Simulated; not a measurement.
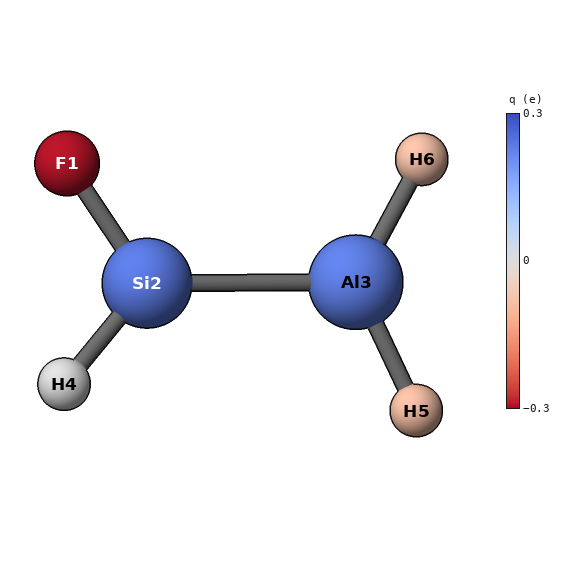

Atoms are coloured by their Mulliken charges. State: neutral, doublet. The computed structure is the end point of a PBE0-D4/def2-TZVP optimisation. No frequency run is at hand to confirm it as a minimum. Method: UKS PBE0-D4/def2-TZVP.

Give the Mulliken charges atom by atom.

```tsv
atom	value (e)
F1	−0.29
Si2	0.23
Al3	0.22
H4	0.00
H5	−0.08
H6	−0.08
```

Mulliken values depend strongly on the basis set and can even reverse the polarity of a bond.

The PBE0-D4/def2-TZVP relaxation behind this (6 atoms in its input) needed 91 s on 2 threads of Intel Xeon at 2.5 GHz. The host was shared, so the time is rough. The program was a development build.
